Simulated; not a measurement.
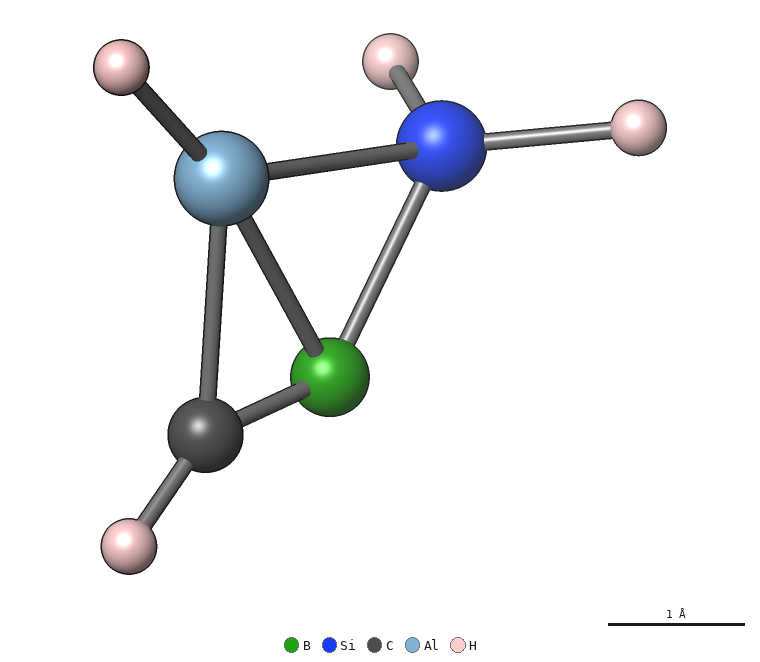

A ball-and-stick model of a molecule. Every bond is drawn as one stick, whatever its order.

The computed structure is the end point of a PBE0-D4/def2-TZVP optimisation. No frequency run is at hand to confirm it as a minimum.

> Give the formula.

CH4AlBSi, 8 atoms: 1 carbon, 4 hydrogen, 1 aluminium, 1 boron and 1 silicon.

> How many sets of symmetry-equivalent atoms are there?

7: 1 B, 1 Si, 1 C, 1 Al, 2 H, 1 H, 1 H.

> What is the point group of this geometry?

Cs.

> How many bonds of each kind are drawn?

2 Si–H, 1 B–Si, 1 Al–H, 1 Al–B, 1 C–Al, 1 C–B, 1 C–H, 1 Al–Si. Sticks follow a distance rule.

The PBE0-D4/def2-TZVP run behind this (8 atoms in its input) took 42 s of wall time on 2 threads of Arm Neoverse V1. The host was shared with other jobs. The program was a development build.
